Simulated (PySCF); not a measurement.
**C₃H₆O₂Si: one change and its effect**

System: C₃H₆O₂Si, SMILES C1=CO[SiH2]OC1.
Method of run 1: GIAO PBE0/STO-3G NMR shielding, non-relativistic, gas phase (PySCF 2.14.0).

The geometry comes from this level: PBE0-D3(BJ)/def2-SVP. Text and figures count atoms from 1; the logs count them from 0 in places.

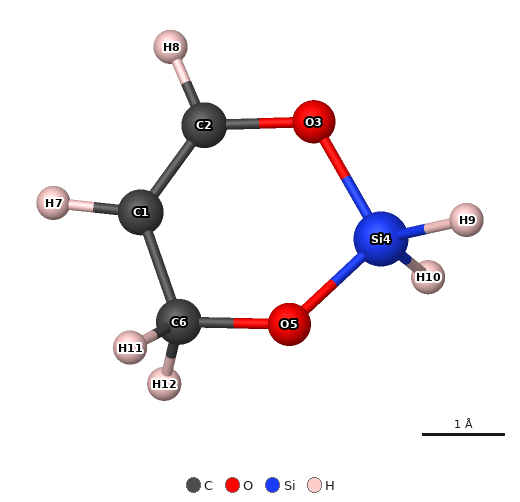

Fig. 1: The structure (ball-and-stick view, seen at a tilt; atoms are numbered from 1 in the order of the input). Bond lengths as drawn: C–C 1.34 to 1.50 Å, C–H 1.09 to 1.11 Å, C–O 1.36 to 1.41 Å, H–Si 1.48 to 1.49 Å and O–Si 1.65 to 1.68 Å.

### Input file, run 1
```
{"job": {"kind": "nmr", "xc": "PBE0", "basis": "STO-3G", "pop": true}, "charge": 0, "multiplicity": 1}
C     -1.793029    -0.549064    -0.120933
C     -1.616965     0.758195     0.114032
O     -0.437166     1.362089     0.403995
Si     0.981408     0.463393     0.285266
O      0.521328    -1.119759     0.411170
C     -0.718366    -1.593968    -0.070308
H     -2.805071    -0.889524    -0.352972
H     -2.453714     1.462953     0.088061
H      1.873542     0.807330     1.416946
H      1.616441     0.766538    -1.027164
H     -1.036128    -2.417360     0.593950
H     -0.579545    -2.047112    -1.072310
```

The first line tells a small driver script what to run in PySCF; the rest is the geometry in Å.

Launched with:
```bash
OMP_NUM_THREADS=1 python <driver script> task.json out
```

Hardware: 1 CPU thread, shared host.

### Output (run 1)
```
coarse grid: 10776 points
cycle   1  E = -550.5217775008  dE =  1.011e+00  |g| = 6.730e-01  |ddm| = 4.563e+00
cycle   2  E = -550.4367204647  dE =  8.506e-02  |g| = 9.182e-01  |ddm| = 2.137e+00
cycle   3  E = -550.6714972679  dE = -2.348e-01  |g| = 1.721e-01  |ddm| = 1.274e+00
cycle   4  E = -550.6797193797  dE = -8.222e-03  |g| = 6.099e-02  |ddm| = 3.055e-01
cycle   5  E = -550.6808868616  dE = -1.167e-03  |g| = 1.331e-02  |ddm| = 9.637e-02
cycle   6  E = -550.6809428403  dE = -5.598e-05  |g| = 3.310e-03  |ddm| = 1.914e-02
cycle   7  E = -550.6809460349  dE = -3.195e-06  |g| = 5.031e-04  |ddm| = 4.584e-03
final grid: 100200 points
cycle   8  E = -550.6344632701  dE = -2.621e-06  |g| = 5.315e-03  |ddm| = 1.507e-02
cycle   9  E = -550.6344579807  dE =  5.289e-06  |g| = 6.681e-03  |ddm| = 1.537e-02
cycle  10  E = -550.6344712122  dE = -1.323e-05  |g| = 1.388e-03  |ddm| = 9.812e-03
cycle  11  E = -550.6344718261  dE = -6.139e-07  |g| = 8.975e-05  |ddm| = 1.876e-03
cycle  12  E = -550.6344718286  dE = -2.460e-09  |g| = 1.947e-05  |ddm| = 1.362e-04
cycle  13  E = -550.6344718287  dE = -1.014e-10  |g| = 8.880e-06  |ddm| = 3.602e-05
converged SCF energy = -550.6344718287

GIAO shielding tensors (ppm)
atom      isotropic    diamagn.    paramagn.     s11        s22        s33       span
  0 C      145.782     252.753    -106.971     64.289    158.049    215.009    150.720
  1 C      116.161     254.047    -137.886     40.838    130.949    176.697    135.859
  2 O      345.943     376.665     -30.721    170.342    377.989    489.498    319.156
  3 Si     547.142     867.960    -320.818    507.058    524.780    609.589    102.531
  4 O      437.179     376.294      60.884    333.061    460.195    518.279    185.218
  5 C      183.746     244.882     -61.136    163.682    173.145    214.411     50.729
  6 H       28.690      30.050      -1.360     25.833     29.021     31.217      5.385
  7 H       26.762      29.325      -2.564     24.088     26.586     29.612      5.524
  8 H       29.320      30.881      -1.561     25.630     25.991     36.338     10.708
  9 H       29.672      31.819      -2.147     25.832     26.217     36.966     11.133
 10 H       30.303      28.877       1.426     25.566     27.557     37.786     12.219
 11 H       30.645      30.105       0.540     26.011     27.782     38.142     12.131
```

For run 2 the input was changed thus:
```diff
-"basis": "STO-3G"
+"basis": "6-31G*"
```

Predict how the results change.

The total energy of run 2 is 4282.3 kcal/mol lower, which measures the change of settings and not a stability. The HOMO goes from −3.59 to −6.43 eV. The LUMO goes from 4.26 to 0.76 eV. The dipole moment goes from 0.65 to 1.07 D. Of all shieldings, the largest change is that of O5, by −125.9 ppm. The SCF takes 14 iterations against 13. The basis functions go from 40 to 100.

### Output (run 2)
```
coarse grid: 10776 points
cycle   1  E = -557.3942576817  dE =  9.206e-01  |g| = 8.035e-01  |ddm| = 3.290e+00
cycle   2  E = -557.2479825275  dE =  1.463e-01  |g| = 1.192e+00  |ddm| = 1.584e+00
cycle   3  E = -557.5159504500  dE = -2.680e-01  |g| = 1.072e-01  |ddm| = 1.033e+00
cycle   4  E = -557.5179159280  dE = -1.965e-03  |g| = 5.571e-02  |ddm| = 1.404e-01
cycle   5  E = -557.5186510616  dE = -7.351e-04  |g| = 1.755e-02  |ddm| = 6.058e-02
cycle   6  E = -557.5187242651  dE = -7.320e-05  |g| = 4.117e-03  |ddm| = 1.829e-02
cycle   7  E = -557.5187274893  dE = -3.224e-06  |g| = 1.251e-03  |ddm| = 3.852e-03
final grid: 100200 points
cycle   8  E = -557.4586732087  dE = -8.451e-06  |g| = 8.864e-03  |ddm| = 1.658e-02
cycle   9  E = -557.4586543729  dE =  1.884e-05  |g| = 1.324e-02  |ddm| = 1.613e-02
cycle  10  E = -557.4586889651  dE = -3.459e-05  |g| = 1.352e-03  |ddm| = 1.036e-02
cycle  11  E = -557.4586894095  dE = -4.443e-07  |g| = 2.194e-04  |ddm| = 1.314e-03
cycle  12  E = -557.4586894182  dE = -8.726e-09  |g| = 1.056e-04  |ddm| = 2.709e-04
cycle  13  E = -557.4586894207  dE = -2.539e-09  |g| = 1.745e-05  |ddm| = 1.064e-04
cycle  14  E = -557.4586894208  dE = -5.161e-11  |g| = 8.892e-06  |ddm| = 1.941e-05
converged SCF energy = -557.4586894208

GIAO shielding tensors (ppm)
atom      isotropic    diamagn.    paramagn.     s11        s22        s33       span
  0 C       95.056     256.065    -161.009     10.152    115.219    159.799    149.647
  1 C       56.904     247.958    -191.055    -34.041     80.648    124.104    158.145
  2 O      237.079     394.459    -157.381    175.241    203.365    332.630    157.388
  3 Si     424.618     881.413    -456.795    385.279    439.955    448.621     63.342
  4 O      311.310     392.355     -81.045    257.449    315.525    360.957    103.508
  5 C      134.218     240.657    -106.439    113.942    121.601    167.112     53.170
  6 H       27.946      28.009      -0.062     26.394     28.653     28.793      2.399
  7 H       25.540      27.231      -1.691     22.623     26.295     27.702      5.080
  8 H       26.671      29.598      -2.927     23.599     24.093     32.321      8.722
  9 H       26.404      30.117      -3.713     23.378     24.198     31.637      8.259
 10 H       27.524      27.768      -0.244     23.100     27.071     32.400      9.300
 11 H       27.354      28.306      -0.952     23.144     26.688     32.231      9.087
```

### The two runs side by side

```csv
quantity,run 1,run 2
outcome,converged,converged
total energy (hartree),−550.634472,−557.458689
HOMO (eV),−3.59,−6.43
LUMO (eV),4.26,0.76
dipole moment (D),0.65,1.07
shielding of C1 (ppm),145.8,95.1
shielding of C2 (ppm),116.2,56.9
shielding of O3 (ppm),345.9,237.1
shielding of Si4 (ppm),547.1,424.6
shielding of O5 (ppm),437.2,311.3
shielding of C6 (ppm),183.7,134.2
shielding of H12 (ppm),30.6,27.4
SCF iterations,13,14
basis functions,40,100
wall time (shared host),5 s,13 s
```

Hardware for the timed runs behind this: one thread of Arm Neoverse N1. The machines were shared with other jobs.
